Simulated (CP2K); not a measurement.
**C2H6Al (SMILES [CH2][AlH][CH3]) at AM1**

Aim: the vertical ionisation energy of C2H6Al at AM1, from 2 runs. 

Program for the calculation: CP2K 2026.2.

3 further runs of the same task are left out: 2 that didn't finish, 1 set aside as unsound or not needed.

**1. The system as given**

C2H6Al has 9 atoms, charge 0, and is taken as a doublet. As SMILES, `[CH2][AlH][CH3]`. The shape is that of a PBE0-D4/def2-TZVP optimisation. This is one conformer, not always the lowest.

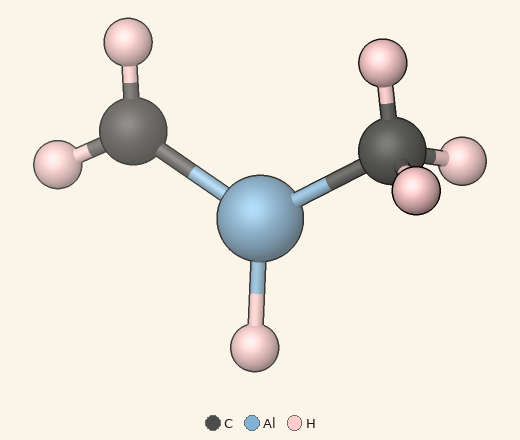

The structure, seen from a chosen angle (carbon dark grey, aluminium light blue, hydrogen pink).

**2. A single-point energy at AM1**

File molecule.xyz:

```xyz
9

C     -1.001700     0.881800    -1.329500
Al     0.228900     0.665000     0.139600
C      0.616200    -1.098800     0.880100
H     -1.528100     0.061200    -1.816400
H     -1.257300     1.842300    -1.775500
H      0.918900     1.966700     0.740100
H      0.137400    -1.910400     0.327000
H      1.694000    -1.291300     0.896200
H      0.280100    -1.162700     1.921100
```

File mol.inp:

```
&FORCE_EVAL
 METHOD Quickstep
 &DFT
  MULTIPLICITY 2
  UKS T
  &QS
   METHOD AM1
   EPS_DEFAULT 1.0E-10
   &SE
    &COULOMB
     CUTOFF [angstrom] 50
     RC_RANGE [angstrom] 0
    &END COULOMB
    &EXCHANGE
     CUTOFF [angstrom] 50
     RC_RANGE [angstrom] 0
    &END EXCHANGE
   &END SE
  &END QS
  &POISSON
   PERIODIC NONE
   POISSON_SOLVER ANALYTIC
  &END POISSON
  &SCF
   SCF_GUESS ATOMIC
   EPS_SCF 1.0E-06
   MAX_SCF 30
   &OT
    MINIMIZER DIIS
    PRECONDITIONER FULL_SINGLE_INVERSE
   &END OT
   &OUTER_SCF
    EPS_SCF 1.0E-06
    MAX_SCF 8
   &END OUTER_SCF
  &END SCF
  # extra output
  &PRINT
   &MOMENTS
    PERIODIC F
    REFERENCE COM
    MAX_MOMENT 1
   &END MOMENTS
   &MO_CUBES
    NLUMO 5
    NHOMO -1
    WRITE_CUBE F
   &END MO_CUBES
   &HIRSHFELD OFF
   &END HIRSHFELD
  &END PRINT
 &END DFT
 &SUBSYS
  # vacuum box
  &CELL
   ABC 11.2 11.9 11.7
   PERIODIC NONE
  &END CELL
  &TOPOLOGY
   COORD_FILE_NAME molecule.xyz
   COORD_FILE_FORMAT XYZ
   &CENTER_COORDINATES
   &END CENTER_COORDINATES
  &END TOPOLOGY
 &END SUBSYS
&END FORCE_EVAL

&GLOBAL
 PROJECT mol
 RUN_TYPE ENERGY
 PRINT_LEVEL MEDIUM
&END GLOBAL
```

Launch:

```
$ OMP_NUM_THREADS=1 cp2k.psmp -i mol.inp -o mol.out
```

Output:

```text
CP2K| version string:                                       CP2K version 2026.2
[...]
 GLOBAL| Method name                                                        CP2K
[...]
 GLOBAL| Run type                                                         ENERGY
[...]
                             - Atoms:                                          9
[...]
                             - Spherical basis functions:                     18
[...]
 Number of electrons:                                                          9
[...]
     1 OT DIIS     0.80E-01    0.0     0.17263567       -11.1544358212 -1.12E+01
[...]
    19 OT DIIS     0.80E-01    0.0     0.00000081       -14.2061492730 -1.40E-10
  *** SCF run converged in    19 steps ***
  Core-core repulsion energy [eV]:                            679.11600810630944
  Core Hamiltonian energy [eV]:                              -572.59721743707439
  Two-electron integral energy [eV]:                         -986.17554331993961
  Electronic energy [eV]:                                   -1065.68498909704408
  Total energy [eV]:                                         -386.56898099073476
  Atomic reference energy [eV]:                               388.25509802599464
  Heat of formation [kcal/mol]:                                38.88278562246540
[...]
 SE_DIPOLE| Moment [Debye]          0.15671557       0.27043368       0.11864850
 SE_DIPOLE| Derivative [a.u.]       0.00000000       0.00000000       0.00000000
 *** WARNING in qs_scf_post_se.F:140 :: Printing of MO cube files not ***
 *** implemented for Semi-Empirical method.                           ***
 ENERGY| Total FORCE_EVAL ( QS ) energy [hartree]            -14.206149272985066
[...]
```

It took 1 s on 1 thread of Arm Neoverse V1, shared host.

**3. The singlet cation**

molecule.xyz is that of step 2.

File calc.inp:

```
&GLOBAL
   PROJECT_NAME calc
   RUN_TYPE ENERGY
   PRINT_LEVEL MEDIUM
&END
&FORCE_EVAL
   METHOD QS
   &DFT
      CHARGE 1
      MULTIPLICITY 1
      &QS
         METHOD AM1
         EPS_DEFAULT 1.0E-10
         &SE
            &COULOMB
               CUTOFF [angstrom] 50
               RC_RANGE [angstrom] 0
            &END
            &EXCHANGE
               CUTOFF [angstrom] 50
               RC_RANGE [angstrom] 0
            &END
         &END
      &END
      &POISSON
         PERIODIC NONE
         POISSON_SOLVER ANALYTIC
      &END
      &SCF
         SCF_GUESS ATOMIC
         EPS_SCF 1.0E-06
         MAX_SCF 50
         &OT ON
            MINIMIZER CG
            PRECONDITIONER FULL_SINGLE_INVERSE
         &END
         &OUTER_SCF
            EPS_SCF 1.0E-06
            MAX_SCF 10
         &END
      &END
      &PRINT
         &MOMENTS
            PERIODIC F
            REFERENCE COM
            MAX_MOMENT 1
         &END
         &MO_CUBES
            NLUMO 1
            NHOMO -1
            WRITE_CUBE F
         &END
         &HIRSHFELD OFF
         &END
      &END
   &END
   &SUBSYS
      &CELL
         ABC [angstrom] 11.2 11.9 11.7
         PERIODIC NONE
      &END
      &TOPOLOGY
         COORD_FILE_NAME molecule.xyz
         COORD_FILE_FORMAT XYZ
         &CENTER_COORDINATES
         &END
      &END
   &END
&END
```

Launch:

```
$ OMP_NUM_THREADS=1 cp2k.psmp -i calc.inp -o calc.out
```

Output:

```text
CP2K| version string:                                       CP2K version 2026.2
[...]
 GLOBAL| Method name                                                        CP2K
[...]
 GLOBAL| Run type                                                         ENERGY
[...]
                             - Atoms:                                          9
[...]
                             - Spherical basis functions:                     18
[...]
 Number of electrons:                                                         16
[...]
     1 OT CG       0.80E-01    0.0     0.36951109       -10.7559323836 -1.08E+01
[...]
    15 OT CG       0.20E+00    0.0     0.00000057       -13.8691930718 -3.12E-11
  *** SCF run converged in    15 steps ***
  Core-core repulsion energy [eV]:                            679.11600810630944
  Core Hamiltonian energy [eV]:                              -545.49837474659694
  Two-electron integral energy [eV]:                        -1022.03513963513603
  Electronic energy [eV]:                                   -1056.51594456416478
  Total energy [eV]:                                         -377.39993645785552
  Atomic reference energy [eV]:                               388.25509802599464
  Heat of formation [kcal/mol]:                               250.32599239834514
[...]
 SE_DIPOLE| Moment [Debye]          3.47848062      -1.98456879       4.34867288
 SE_DIPOLE| Derivative [a.u.]       0.00000000       0.00000000       0.00000000
 *** WARNING in qs_scf_post_se.F:140 :: Printing of MO cube files not ***
 *** implemented for Semi-Empirical method.                           ***
 ENERGY| Total FORCE_EVAL ( QS ) energy [hartree]            -13.869193071815236
[...]
```

It took 0.91 s on 1 thread of Arm Neoverse V1, shared host.

**4. What came out**

Level: AM1.

| quantity | value |
| --- | --- |
| doublet C2H6Al: total energy | -14.20615 Eh |
| doublet C2H6Al: dipole moment | 0.33 D |
| doublet C2H6Al: heat of formation | 38.9 kcal/mol |
| singlet cation: total energy | -13.86919 Eh |
| singlet cation: heat of formation | 250.3 kcal/mol |
| vertical ionisation energy (to the singlet cation) | 9.169 eV |

In words: The vertical ionisation energy comes to 9.17 eV (885 kJ/mol). Only the singlet of the ionised species was computed; a triplet could lie lower.
